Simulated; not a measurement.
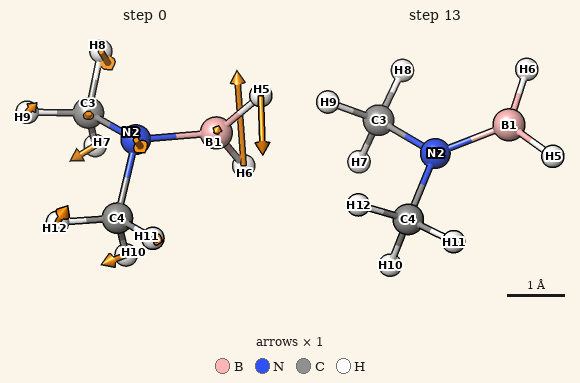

The structure of C₂H₈BN (coarse preliminary run) before (left) and after (right) a relaxation, at one scale. The orange arrows give the displacements, at their true length.

The picture is a ball-and-stick view, seen at a tilt.

The start comes from a force field.

All numbers below come from RKS PBE-D4/def2-SVP. (force threshold 0.03 eV/Å; at most 200 steps)

Q: Summarise the run.

A: Over 12 accepted moves (13 points after the start) the energy falls by 1.892 eV. The largest force component goes from 3.5 to 0.02 eV/Å. The line search rejected the trial step at point 12 of the run, counted from 0. The atom that moves furthest after the best rigid fit is H6 (1.76 Å). By element the largest moves are H 1.76 Å, N 0.50 Å, C 0.20 Å, B 0.17 Å. Some distances before and after: B1–N2 1.473 → 1.401 Å, C3–H7 1.054 → 1.113 Å, C4–H10 1.169 → 1.114 Å, B1–H5 1.188 → 1.217 Å. Among the angles between lasting bonds that change: B1–N2–C3 109.6° → 123.2°, B1–N2–C4 110.6° → 123.3°, H5–B1–H6 113.6° → 122.4°.

A run of the calculation behind this (12 atoms in its input) needed 38 s (wall time) on 2 threads (processor not recorded). The program was a development build.
